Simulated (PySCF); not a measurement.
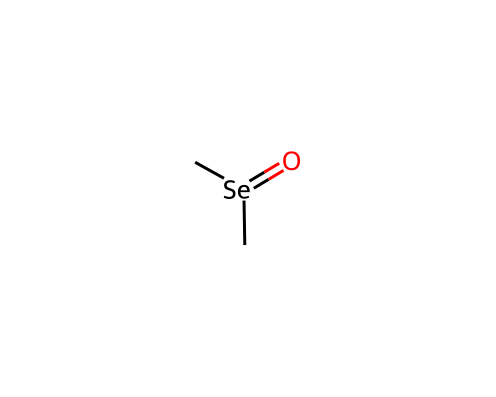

> Give its SMILES.

C[Se](C)=O

> Give the formula, hydrogens included.

C2H6OSe.

> An optimisation with GFN2-xTB gave a structure of which point group?

Cs.

More results for the same structure follow; atom numbers are the same in all pictures, views and colours differ. The computed structure is the end point of a GFN2-xTB optimisation. No frequency run is at hand to confirm it as a minimum.

**Shape**

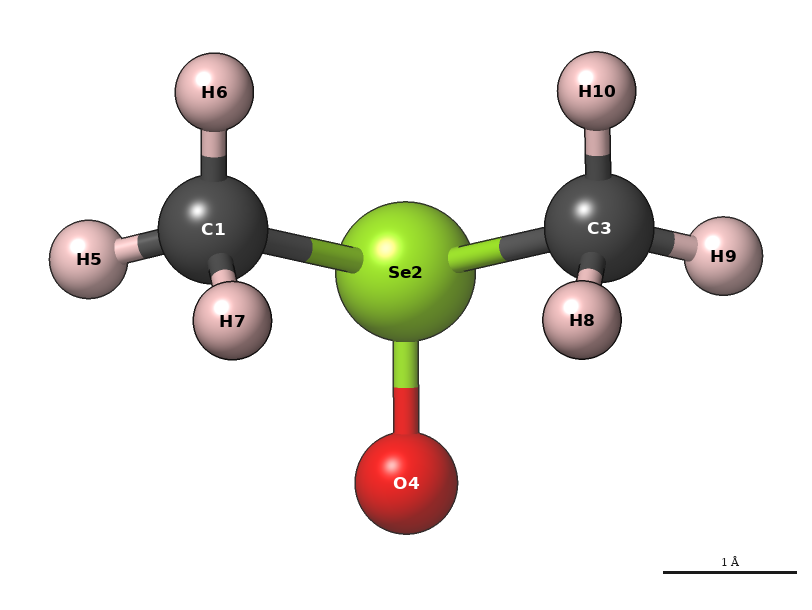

Numbered structure. No frequency run is at hand to confirm it as a minimum.

List the bonds and their lengths.

```
  bond  length (Å)   order
C1–Se2       1.971  single
 C1–H5       1.088  single
 C1–H6       1.085  single
 C1–H7       1.088  single
Se2–C3       1.971  single
Se2–O4       1.600  double
 C3–H8       1.088  single
 C3–H9       1.088  single
C3–H10       1.085  single
```

**Core levels**

No frequency run is at hand to confirm it as a minimum. Properties computed with delta-SCF UKS SCAN, pcX-2 on the ionised atom, pcseg-1 elsewhere, spin-free X2C (PySCF 2.14.0).

Give the core-electron binding energies (to vacuum) of C1 1s, O4 1s.

| atom | level | binding energy (eV) |
| --- | --- | --- |
| C1 | 1s | 290.9 |
| O4 | 1s | 535.9 |

**Excitation**

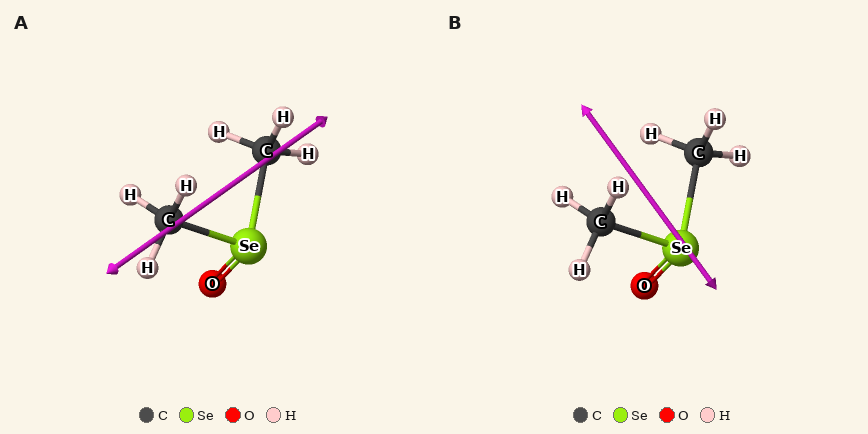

The double arrows show the directions of two transition dipoles from the ground state (lengths mean nothing). No frequency run is at hand to confirm it as a minimum. Properties computed with TDDFT ωB97X-D/def2-SVPD, vertical, gas phase, core orbitals frozen in the response (PySCF 2.14.0).

> One belongs to singlet state 2 and one to singlet state 6. Which is which?

A: state 2, 5.66 eV (219 nm), oscillator strength 0.059, mainly HOMO → LUMO (weight 0.82).
B: state 6, 7.08 eV (175 nm), oscillator strength 0.10, mainly HOMO → LUMO+3 (weight 0.56).

**Polarisability**

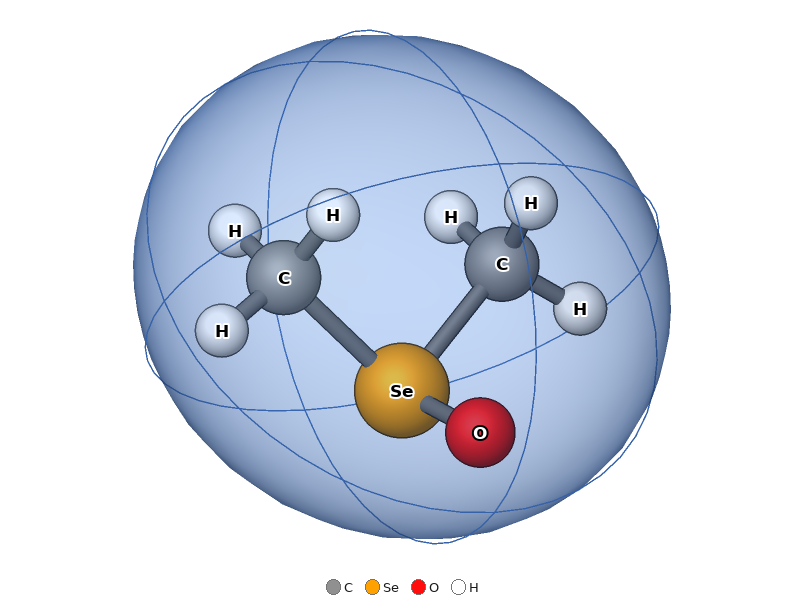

The ellipsoid shows the static dipole polarisability: its half-axes are proportional to the principal values. No frequency run is at hand to confirm it as a minimum. Method: ωB97X-D/def2-SVPD (PySCF 2.14.0).

> How large and how anisotropic is the polarisability?

Principal values 49.9, 61.0, 64.2 bohr³; mean 58.4 bohr³ (8.65 Å³); anisotropy 13.0 bohr³, so the longest axis is 1.29 times the shortest.

The geometry is semi-empirical. Around Se such bond lengths and angles can be off by a tenth of an ångström or more and by several degrees, and values that hang on the shape move with them.

Of two timed runs behind this (inputs of 10 atoms), the shorter needed 8.8 s of wall time and the longer 15 s, on one thread (processor not recorded). Of these: TDDFT wB97X-D/def2-SVPD, 15 s.
